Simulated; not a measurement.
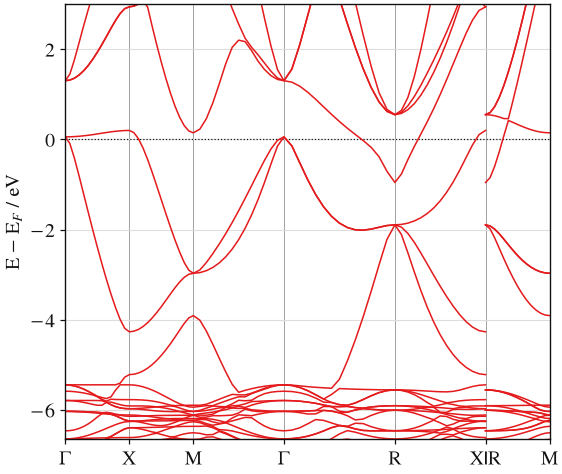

Band structure. Energies are counted from the Fermi level.

**What lattice type does the k path imply?**

A simple cubic lattice: the path Γ–X–M–Γ–R–X|R–M runs through the special points of its Brillouin zone.

System: Hg, space group Pm-3m (No. 221), 3 atoms in the cell; a = 4.74 Å, b = 4.74 Å, c = 4.74 Å, α = 90.00°, β = 90.00°, γ = 90.00°.

Level of theory: DFT PBEsol, scalar-relativistic, plane waves, PAW, no spin polarisation, 10×10×10 k mesh, 420 eV cutoff, Gaussian smearing of 0.1 eV.

**Is there a gap at the Fermi level?**

A metal: bands cross the Fermi level along this path.

The structure is an invented one, so it need not be a known or stable phase. Spin-orbit coupling is left out, which matters for Hg.

Time and hardware: the PBEsol single point behind this (3 atoms in its input) took 26 s (wall time) on one thread of Intel Xeon Platinum 8488C (Sapphire Rapids), with a peak memory of 0.52 GiB. The host was shared, and the program was a development build.
